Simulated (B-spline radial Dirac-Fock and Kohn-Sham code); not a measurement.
Copernicium (Z = 112). Level of theory: a Dirac–Hartree–Slater potential of the neutral atom, no hole, surface-current nucleus; calculated with a B-spline radial atomic code.

A figure with this caption is to be made: «Internal conversion coefficients by shell for magnetic multipoles at a transition energy of 500 keV (K and L shells).» What will it show?

The shells shown sum to 1.47 (M1), 2.81 (M2), 5.01 (M3), 10.6 (M4), 26.4 (M5). The largest bar is K for M1, K for M2, K for M3, K for M4, L1 for M5.

The computed plot:

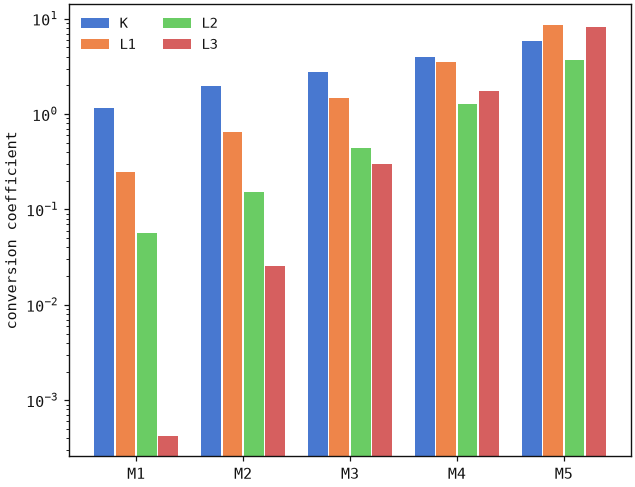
